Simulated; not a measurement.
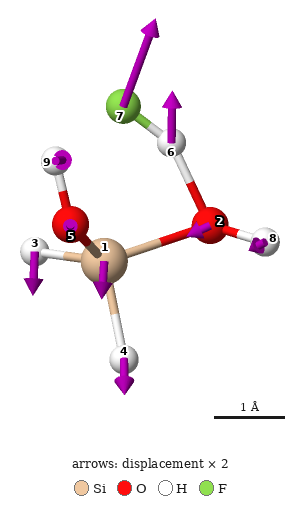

A relaxation of SiH5O2F (started from a transition state, displaced along its imaginary mode). The starting structure is drawn; purple arrows show the displacements, magnified 2 times. The two geometries are superimposed by the best rigid fit.

Style: ball-and-stick. Shown at a tilt.

These are results of an electronic-structure code, RKS PBE0-D4/def2-TZVP, not measurements.

Input file:
```yaml
crystal:
  periodic: [false, false, false]
  atoms:
    - {symbol: Si, position_ang: [-0.468784, -0.519136, -0.005088]}
    - {symbol: O, position_ang: [0.538890, 0.120908, 1.237556]}
    - {symbol: H, position_ang: [0.193353, -1.739933, -0.523120]}
    - {symbol: H, position_ang: [-1.659567, -0.865249, 0.767370]}
    - {symbol: O, position_ang: [-1.094527, 0.497808, -1.146474]}
    - {symbol: H, position_ang: [1.309908, 0.441100, 0.224797]}
    - {symbol: F, position_ang: [1.520848, 0.410739, -0.624333]}
    - {symbol: H, position_ang: [0.152838, 0.774279, 1.828162]}
    - {symbol: H, position_ang: [-0.493059, 0.879485, -1.758971]}
basis:
  gaussian: {orbitals: def2-TZVP}
hamiltonian: {xc: pbe0, dispersion: d4}
relax: {f_tol: 0.005, max_steps: 200}
```

Launched with:
```bash
dft run in.yaml --threads 4 --pin off --events-out ev --progress --plain --max-ram 9574MiB
```

> What did the optimiser do to the structure, and how much energy did it gain?

After 11 accepted moves (12 points after the start) the energy has fallen by 1.064 eV. Largest force component: 7.6 eV/Å at the start, 0.0038 eV/Å at the end. The line search rejected the trial step at point 8 of the run, counted from 0. The atom that moves furthest after the best rigid fit is F7 (0.70 Å). Largest moves by element: F 0.70 Å, H 0.38 Å, Si 0.28 Å, O 0.19 Å. Near-neighbour distances that change, for instance: Si1–F7 2.282 → 3.185 Å, Si1–H6 2.034 → 2.606 Å, O2–H6 1.313 → 1.691 Å, H6–F7 0.875 → 0.945 Å. Bond angles that change, for instance: O2–Si1–H4 100.6° → 109.6°, O2–Si1–O5 119.4° → 111.1°, H4–Si1–O5 101.7° → 106.4°. The run took 18 s on 4 threads of Arm Neoverse V2 (shared host).
